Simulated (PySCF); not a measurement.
C4H8CuFS (Cu(THT)F)

Input

```
{"job": {"kind": "uv", "xc": "CAM-B3LYP", "basis": "def2-SVPD", "ip": false, "nstates": 15}, "charge": 0, "multiplicity": 1}
Cu    -1.568562    -0.782279    -1.987253
S     -1.412115    -0.720305     0.180165
C     -0.914954     1.043331     0.453827
C      0.572402     1.027061     0.798726
C      1.201893    -0.172957     0.101039
C      0.298617    -1.353263     0.408455
H     -1.539753     1.455821     1.257548
H     -1.125746     1.593903    -0.471838
H      1.045830     1.975857     0.504839
H      0.698896     0.923503     1.888707
H      1.235468    -0.011191    -0.989341
H      2.230784    -0.359426     0.446108
H      0.436842    -2.214037    -0.258704
H      0.398924    -1.689672     1.451816
F     -1.591286    -0.792436    -3.740097
```

Run with:

```sh
OMP_NUM_THREADS=1 python probes_run.py task.json out
```

Geometry: PBE0-D3(BJ)/def2-SVP.

The calculation used PySCF, CAM-B3LYP/def2-SVPD, SCF density, gas phase.

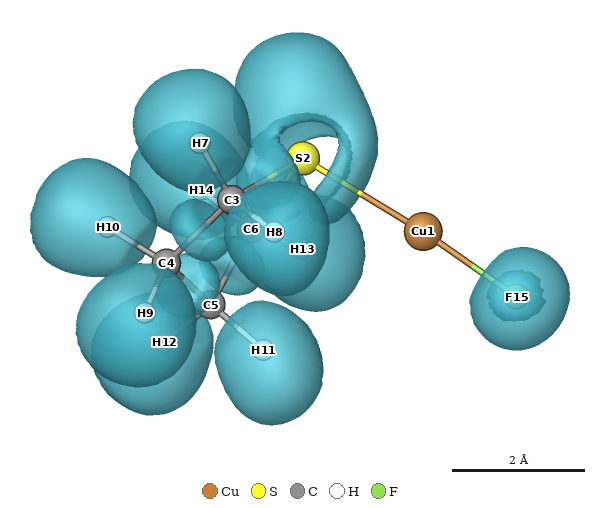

Figure 1. Isosurface of the electron localisation function at 0.75 (cyan), seen from one side. Only the valence region is drawn (cores and ρ < 0.01 e/Å³ removed).

Question: What do the ELF domains correspond to?

Answer: At this value the surface marks out three regions between bonded C–C atoms (shared pairs), eight regions around hydrogen nuclei, one region on S in which the atom's valence shell and bonds are merged and one region wrapped around F (its valence shell). Along the contacts the grid gives the following. C–C (1.52 Å): the ELF peaks at about 0.95 between the atoms: a covalent bond. Cu–F (1.75 Å): the ELF peaks at about 0.85 in the valence shell of F, 0.6 Å from its nucleus, and is about 0.15 at the midpoint.

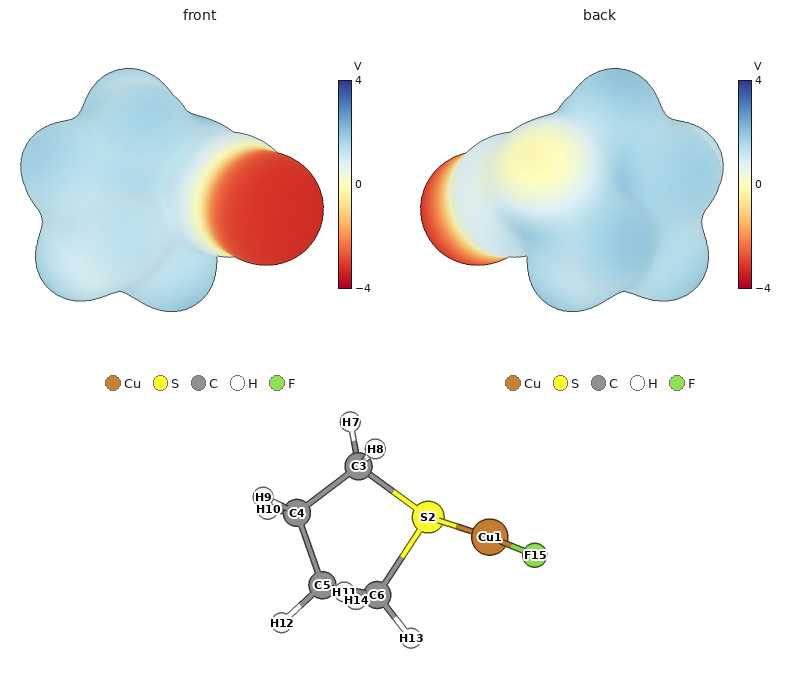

Figure 2. The electrostatic potential painted on the density surface at 0.004 e/bohr³, seen from the front and from behind; the colour scale runs from red (negative) to blue (positive). The bare structure is drawn below in the same view.

Question: Which sites attract a positive test charge, and which a negative one?

Answer: A positive charge is drawn to the negative regions and a negative charge to the positive ones. The most negative region (about −3.2 V) lies over F15, the most positive (about +1.9 V) over the C, H and S atoms.

Question: What dipole moment does the calculation give?

Answer: Its dipole moment is 8.38 D.

Timing: the TDDFT CAM-B3LYP/def2-SVPD run behind this (15 atoms in its input) needed 95 s of wall time on one thread of Arm Neoverse V1, with a peak memory of 1.2 GiB. The host was shared with other jobs.
